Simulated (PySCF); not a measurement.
# C7H10: spin–spin coupling calculation

System: C7H10, SMILES C=C(C)C1=CCC1.
Method: revPBE/IGLO-II indirect spin-spin coupling, non-relativistic, gas phase (PySCF 2.14.0).

The geometry comes from this level: GFN2-xTB. It belongs to a series of runs on one base structure; here: revPBE/IGLO-II; grid level 1.

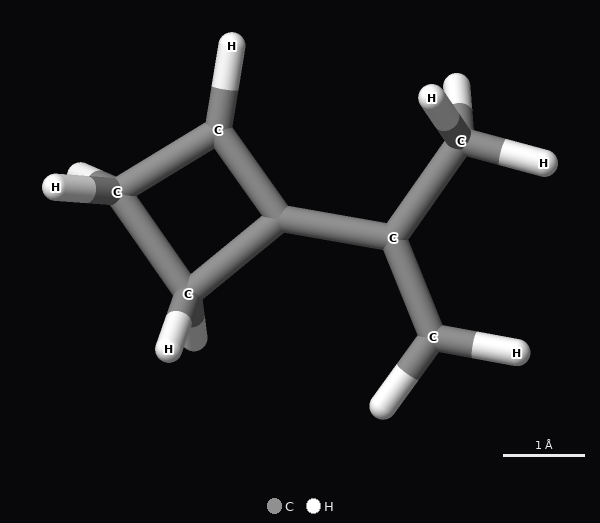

The input geometry (stick view, seen at a tilt). Bond lengths as drawn: C–C 1.33 to 1.55 Å and C–H 1.08 to 1.09 Å.

## Key numbers

```csv
quantity,value
outcome,converged
total energy,−272.683180 hartree
HOMO,−5.36 eV
LUMO,−1.47 eV
dipole moment,0.25 D
hardware,"1 CPU thread, shared host"
wall time,17 s
peak memory,0.72 GiB
```

## Notes

Settings chosen away from the usual ones: revPBE/IGLO-II; grid level 1.

## The input
```
{"job": {"kind": "j", "xc": "revPBE", "basis": "IGLO-II", "grid": 1}, "charge": 0, "multiplicity": 1}
C     -1.332994    -1.249297    -1.001756
C     -0.982654    -0.108123    -0.408604
C     -1.833051     1.126782    -0.467863
C      0.251549     0.005665     0.332980
C      0.860883     0.987228     1.016207
C      2.041643     0.143737     1.397895
C      1.347666    -0.997221     0.612172
H     -2.251151    -1.342527    -1.556591
H     -0.712014    -2.127118    -0.950757
H     -1.275141     1.941907    -0.926480
H     -2.108790     1.437762     0.538691
H     -2.737602     0.948977    -1.043612
H      0.626978     2.013260     1.235796
H      2.997266     0.467691     0.986630
H      2.157976    -0.039514     2.465763
H      1.050299    -1.852119     1.216787
H      1.892137    -1.345060    -0.263890
```

The first line tells a small driver script what to run in PySCF; the rest is the geometry in Å.

Launched with:
```bash
OMP_NUM_THREADS=1 python <driver script> task.json out
```

## Output
```
final grid: 60984 points
cycle   1  E = -272.5857748589  dE =  6.952e-01  |g| = 5.898e-01  |ddm| = 3.354e+00
cycle   2  E = -272.4870754246  dE =  9.870e-02  |g| = 8.398e-01  |ddm| = 1.334e+00
cycle   3  E = -272.6811575093  dE = -1.941e-01  |g| = 8.793e-02  |ddm| = 9.001e-01
cycle   4  E = -272.6809515607  dE =  2.059e-04  |g| = 9.175e-02  |ddm| = 1.412e-01
cycle   5  E = -272.6830769827  dE = -2.125e-03  |g| = 1.945e-02  |ddm| = 7.805e-02
cycle   6  E = -272.6831529104  dE = -7.593e-05  |g| = 9.377e-03  |ddm| = 2.263e-02
cycle   7  E = -272.6831768533  dE = -2.394e-05  |g| = 3.157e-03  |ddm| = 9.382e-03
cycle   8  E = -272.6831795495  dE = -2.696e-06  |g| = 4.589e-04  |ddm| = 2.581e-03
cycle   9  E = -272.6831795985  dE = -4.901e-08  |g| = 1.067e-04  |ddm| = 4.745e-04
cycle  10  E = -272.6831796011  dE = -2.581e-09  |g| = 4.797e-05  |ddm| = 1.400e-04
cycle  11  E = -272.6831796016  dE = -5.239e-10  |g| = 1.093e-05  |ddm| = 4.152e-05
converged SCF energy = -272.6831796016

Indirect spin-spin couplings (Hz)
  i      j    bonds     total        FC       PSO       DSO        SD
  0 C    1 C    1     70.475    78.744    -8.472     0.203         -
  0 C    2 C    2      3.589     3.920    -0.286    -0.045         -
  0 C    3 C    2      3.923     3.804     0.118     0.001         -
  0 C    4 C    3      5.873     4.980     0.980    -0.087         -
  0 C    5 C    4     -0.686    -0.735     0.113    -0.064         -
  0 C    6 C    3      2.876     2.924    -0.060     0.012         -
  0 C    7 H    1    142.979   142.029     0.269     0.681         -
  0 C    8 H    1    141.289   140.356     0.220     0.712         -
  0 C    9 H    3      4.742     4.882     0.248    -0.388         -
  0 C   10 H    3      4.754     4.894     0.248    -0.388         -
  0 C   11 H    3      6.158     6.467    -0.335     0.026         -
  0 C   12 H    4     -0.886    -0.985     0.435    -0.336         -
  0 C   13 H    5      1.404     1.429     0.222    -0.247         -
  0 C   14 H    5      1.402     1.426     0.223    -0.247         -
  0 C   15 H    4     -0.648    -0.579    -0.104     0.035         -
  0 C   16 H    4     -0.649    -0.580    -0.105     0.036         -
  1 C    2 C    1     35.236    36.182    -1.173     0.227         -
  1 C    3 C    1     50.686    53.289    -2.913     0.310         -
  1 C    4 C    2      0.571     0.391     0.204    -0.023         -
  1 C    5 C    3      7.710     7.666     0.114    -0.071         -
  1 C    6 C    2      1.532     1.710    -0.174    -0.004         -
  1 C    7 H    2     -0.938     0.780    -1.324    -0.393         -
  1 C    8 H    2     -0.627     1.119    -1.374    -0.372         -
  1 C    9 H    2     -6.326    -6.316     0.023    -0.033         -
  1 C   10 H    2     -6.330    -6.320     0.023    -0.033         -
  1 C   11 H    2     -3.979    -3.680    -0.208    -0.091         -
  1 C   12 H    3      1.754     1.806     0.065    -0.118         -
  1 C   13 H    4     -0.940    -0.885     0.233    -0.288         -
  1 C   14 H    4     -0.933    -0.878     0.234    -0.288         -
  1 C   15 H    3      0.424     0.527    -0.028    -0.075         -
  1 C   16 H    3      0.421     0.524    -0.028    -0.075         -
  2 C    3 C    2      5.306     5.425    -0.146     0.027         -
  2 C    4 C    3      3.174     3.193    -0.036     0.017         -
  2 C    5 C    4     -0.502    -0.508     0.064    -0.057         -
  2 C    6 C    3      2.442     2.444     0.062    -0.064         -
  2 C    7 H    3      6.931     7.060    -0.106    -0.023         -
  2 C    8 H    3     10.595    10.712     0.380    -0.497         -
  2 C    9 H    1    113.548   111.868     0.958     0.722         -
  2 C   10 H    1    113.474   111.794     0.958     0.722         -
  2 C   11 H    1    115.716   114.111     0.901     0.704         -
  2 C   12 H    4     -0.211    -0.241    -0.089     0.119         -
  2 C   13 H    5      0.229     0.246     0.202    -0.219         -
  2 C   14 H    5      0.230     0.247     0.202    -0.219         -
  2 C   15 H    4     -0.378    -0.353     0.221    -0.246         -
  2 C   16 H    4     -0.378    -0.353     0.221    -0.247         -
  3 C    4 C    1     52.991    61.802    -9.065     0.253         -
  3 C    5 C    2     -5.657    -5.474    -0.222     0.039         -
  3 C    6 C    1     25.811    26.274    -0.724     0.260         -
  3 C    7 H    3     10.889    10.987     0.314    -0.412         -
  3 C    8 H    3      7.250     7.332    -0.236     0.154         -
  3 C    9 H    3      2.148     2.275    -0.237     0.110         -
  3 C   10 H    3      2.153     2.280    -0.237     0.110         -
  3 C   11 H    3      8.505     8.573     0.298    -0.366         -
  3 C   12 H    2      0.816     2.366    -1.067    -0.483         -
  3 C   13 H    3      6.374     6.619     0.116    -0.361         -
  3 C   14 H    3      6.375     6.619     0.117    -0.361         -
  3 C   15 H    2     -5.578    -5.717     0.209    -0.069         -
  3 C   16 H    2     -5.573    -5.713     0.209    -0.070         -
  4 C    5 C    1     26.728    27.538    -1.021     0.211         -
  4 C    6 C    2     -5.026    -4.885    -0.161     0.020         -
  4 C    7 H    4      0.778     0.659     0.469    -0.350         -
  4 C    8 H    4     -0.736    -0.831     0.382    -0.286         -
  4 C    9 H    4     -0.462    -0.374    -0.263     0.175         -
  4 C   10 H    4     -0.462    -0.374    -0.263     0.175         -
  4 C   11 H    4      0.876     0.913     0.264    -0.301         -
  4 C   12 H    1    152.516   152.039    -0.433     0.910         -
  4 C   13 H    2     -6.161    -6.230     0.273    -0.203         -
  4 C   14 H    2     -6.142    -6.212     0.273    -0.204         -
  4 C   15 H    3      5.527     5.791     0.156    -0.420         -
  4 C   16 H    3      5.537     5.801     0.156    -0.420         -
  5 C    6 C    1     20.634    19.284     1.143     0.207         -
  5 C    7 H    5      0.379     0.399     0.285    -0.304         -
  5 C    8 H    5      0.382     0.406     0.144    -0.169         -
  5 C    9 H    5      0.209     0.232     0.144    -0.167         -
  5 C   10 H    5      0.209     0.232     0.144    -0.167         -
  5 C   11 H    5     -0.191    -0.167     0.273    -0.297         -
  5 C   12 H    2      3.439     3.612     0.250    -0.422         -
  5 C   13 H    1    123.816   122.418     0.535     0.863         -
  5 C   14 H    1    123.862   122.464     0.535     0.862         -
  5 C   15 H    2     -3.730    -3.933     0.399    -0.196         -
  5 C   16 H    2     -3.710    -3.912     0.399    -0.197         -
  6 C    9 H    4     -0.360    -0.324     0.182    -0.218         -
  6 C   10 H    4     -0.358    -0.322     0.182    -0.218         -
  6 C   11 H    4      1.085     1.120     0.261    -0.296         -
  6 C   12 H    3     12.353    12.494     0.469    -0.610         -
  6 C   13 H    2     -3.515    -3.717     0.401    -0.199         -
  6 C   14 H    2     -3.512    -3.714     0.402    -0.199         -
  6 C   15 H    1    123.632   122.226     0.485     0.920         -
  6 C   16 H    1    123.622   122.216     0.485     0.920         -
  7 H    8 H    2     -1.729    -1.822     3.382    -3.288         -
  7 H    9 H    4     -2.160    -1.988     1.006    -1.178         -
  7 H   10 H    4     -2.157    -1.984     1.007    -1.179         -
  7 H   11 H    4     -0.267    -0.320    -1.484     1.537         -
  7 H   12 H    5      0.581     0.687     1.052    -1.158         -
  7 H   13 H    6     -1.495    -1.391     0.954    -1.059         -
  7 H   14 H    6     -1.495    -1.391     0.955    -1.059         -
  7 H   15 H    5      0.279     0.383     0.839    -0.943         -
  7 H   16 H    5      0.279     0.382     0.838    -0.942         -
  8 H    9 H    4     -1.847    -1.661     1.511    -1.697         -
  8 H   10 H    4     -1.841    -1.655     1.512    -1.698         -
  8 H   12 H    5      0.568     0.704     1.171    -1.307         -
  8 H   13 H    6     -1.374    -1.301     0.642    -0.714         -
  8 H   14 H    6     -1.373    -1.300     0.643    -0.716         -
  8 H   15 H    5      0.467     0.377    -1.198     1.287         -
  8 H   16 H    5      0.465     0.375    -1.204     1.294         -
  9 H   10 H    2    -15.908   -15.930     2.386    -2.364         -
  9 H   11 H    2    -12.368   -12.346     2.520    -2.542         -
  9 H   12 H    5      0.428     0.359    -1.053     1.122         -
  9 H   13 H    6     -0.663    -0.603     0.386    -0.446         -
  9 H   14 H    6     -0.758    -0.676     0.801    -0.882         -
  9 H   15 H    5      0.240     0.351     1.059    -1.171         -
  9 H   16 H    5      0.319     0.407     0.533    -0.621         -
 10 H   11 H    2    -12.367   -12.345     2.519    -2.541         -
 10 H   12 H    5      0.427     0.359    -1.052     1.121         -
 10 H   13 H    6     -0.758    -0.677     0.802    -0.883         -
 10 H   14 H    6     -0.662    -0.602     0.387    -0.447         -
 10 H   15 H    5      0.320     0.407     0.532    -0.620         -
 10 H   16 H    5      0.239     0.350     1.059    -1.171         -
 11 H   13 H    6     -0.179    -0.090     0.944    -1.033         -
 11 H   14 H    6     -0.179    -0.090     0.944    -1.033         -
 11 H   15 H    5     -0.165    -0.069     0.905    -1.001         -
 11 H   16 H    5     -0.165    -0.069     0.905    -1.001         -
 12 H   13 H    3      1.584     1.730     1.171    -1.317         -
 12 H   14 H    3      1.582     1.727     1.171    -1.316         -
 12 H   15 H    4     -0.806    -0.580     1.886    -2.112         -
 12 H   16 H    4     -0.802    -0.576     1.887    -2.113         -
 13 H   14 H    2    -14.979   -14.978     2.417    -2.417         -
 13 H   15 H    3      1.612     1.782     2.088    -2.258         -
 13 H   16 H    3      4.245     4.286    -0.115     0.074         -
 14 H   15 H    3      4.241     4.282    -0.114     0.073         -
 14 H   16 H    3      1.606     1.776     2.086    -2.256         -
 15 H   16 H    2    -12.840   -12.875     2.304    -2.269         -
```

Hardware used: one thread of Intel Xeon 6975P-C. The machine was shared with other jobs.
